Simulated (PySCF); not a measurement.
# C$_{6}$H$_{10}$OSi$_{2}$: what the fields show

The calculation's input:

```
{"job": {"kind": "nmr", "xc": "PBE0", "basis": "pcSseg-1"}, "charge": 0, "multiplicity": 1}
C      3.171565    -0.150869     0.409883
C      2.135531    -0.484754    -0.335311
C      1.154595     0.492113    -0.915075
C     -0.195772     0.231887    -0.321589
C     -1.138101    -0.446054    -0.990917
C     -2.452291    -0.745574    -0.411137
O     -3.299146    -1.381465    -1.008229
Si    -2.720427    -0.050414     1.381219
Si    -0.583416     0.807711     1.454463
H      3.393466     0.876844     0.646721
H      3.849338    -0.888193     0.805531
H      1.928645    -1.523174    -0.559902
H      1.124499     0.366712    -2.002074
H      1.472287     1.510130    -0.681808
H     -0.974910    -0.806775    -2.001899
H     -3.077250    -1.160069     2.266642
H     -3.851364     0.879372     1.356833
H      0.420579     0.220286     2.349806
H     -0.367634     2.261538     1.490723
```

Command:

```sh
OMP_NUM_THREADS=1 python probes_run.py task.json out
```

Geometry: GFN2-xTB.

The calculation used PBE0/pcSseg-1, SCF density, gas phase, non-relativistic in PySCF 2.14.0.

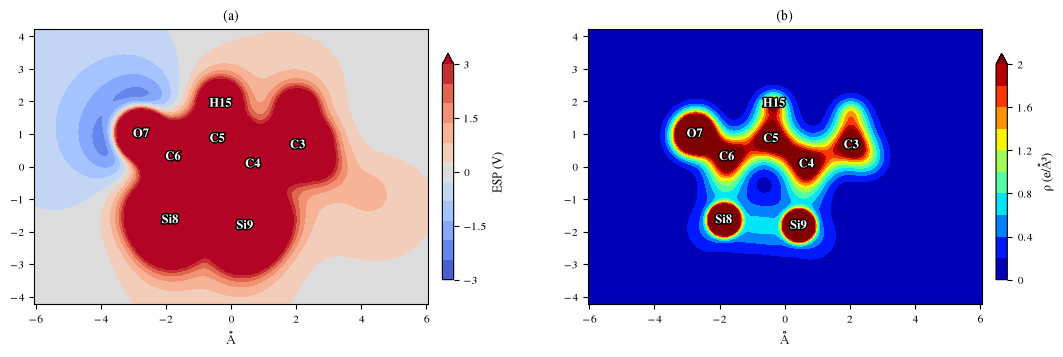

Figure 1. (a) molecular electrostatic potential; (b) total electron density on the plane of atoms O7, C6 and Si8.

Q: Interpret the plot.

A:
- The plane passes through C, O, Si and H nuclei.
- C–O (1.22 Å): ρ is about 3.2 e/Å³ halfway.
- C–C (1.34 Å): ρ at the midpoint is about 2.3 e/Å³.
- C–Si (1.91 Å): ρ is about 0.9 e/Å³ halfway.
- Si–Si (2.30 Å): ρ is about 0.66 e/Å³ halfway.
- C–H (1.09 Å): ρ is about 2 e/Å³ halfway.
- In this plane, outside the dense part of the molecule, the potential is most negative (−2.1 V) near O7.

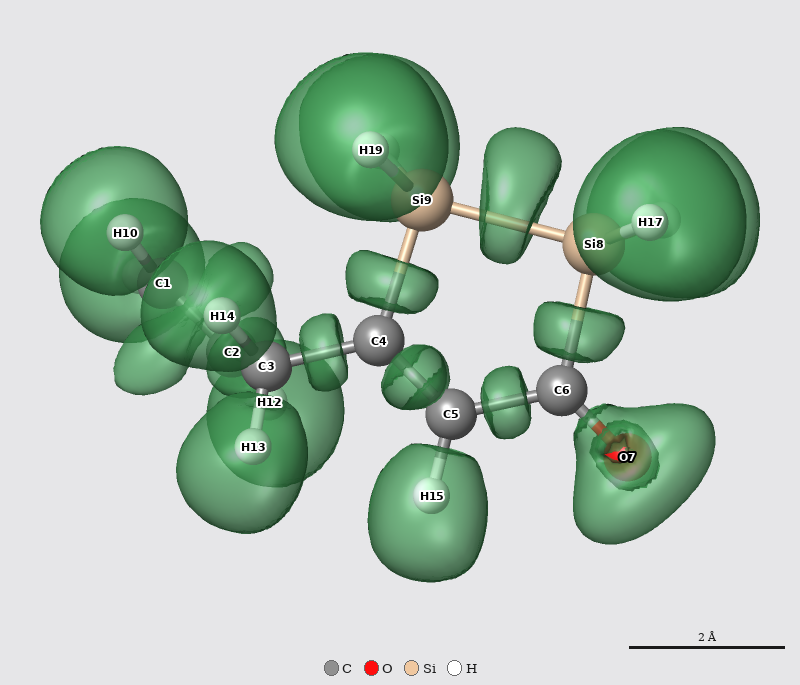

Figure 2. Isosurface of the electron localisation function at 0.75 (green), seen at a tilt. Only the valence region is drawn (cores and ρ < 0.01 e/Å³ removed).

Q: Identify the bonds, lone pairs and shells in this picture.

A: The ELF exceeds this value in five regions between bonded C–C atoms (shared pairs), two regions between bonded C–Si atoms (shared pairs), one region between bonded Si–Si atoms (shared pairs), ten regions around hydrogen nuclei and one region on O in which the atom's valence shell and bonds are merged. Along the contacts the grid gives the following. C–O (1.22 Å): the ELF peaks at about 0.85 between the atoms (a short, multiple covalent bond). C–C (1.32 Å): the ELF peaks at about 0.90 between the atoms (a multiple bond).

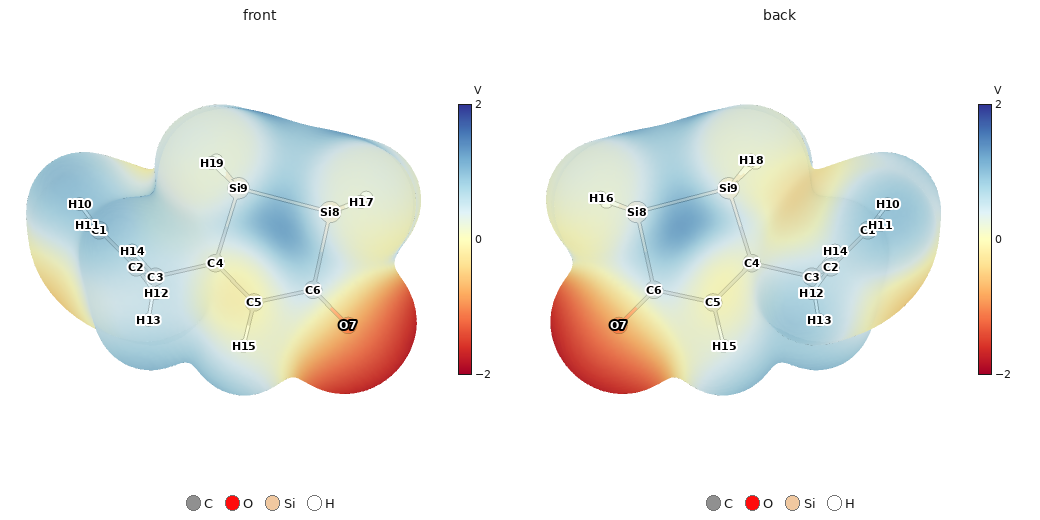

Figure 3. The electrostatic potential painted on the density surface at 0.002 e/bohr³, seen from the front and from behind; the colour scale runs from red (negative) to blue (positive).

Q: Where is the surface potential most negative and most positive?

A: The most negative region (about −1.7 V) lies over O7, the most positive (about +1.2 V) over Si8 and Si9. O7 is a likely acceptor of a hydrogen bond.

Q: What dipole moment does the calculation give?

A: Its dipole moment is 3.40 D.

The PBE0/pcSseg-1 NMR shielding run behind this (19 atoms in its input) needed 3.2 min of wall time on one thread of Intel Xeon at 2.5 GHz, with a peak memory of 1.1 GiB. The host was shared, so the time is rough.
